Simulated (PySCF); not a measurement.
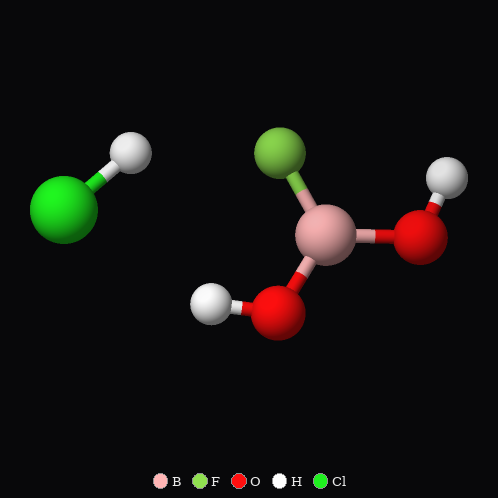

Simulated data, not a measurement (program: PySCF).

A ball-and-stick model of a molecule.

Description:

It has 8 atoms: 1 boron, 1 chlorine, 1 fluorine, 3 hydrogen and 2 oxygen (BClFH₃O₂). Judged by distances it falls into 2 fragments: BFH2O2, HCl. This geometry has Cs symmetry. All atoms lie on one plane. Coordination: 1 B trigonal planar; 2 O bent.

Cost: the PBE0-D4/def2-TZVP run behind this (8 atoms in its input) took 29 min of wall time on 4 threads of Intel Xeon at 2.5 GHz. The host was shared with other jobs, which can slow a run.
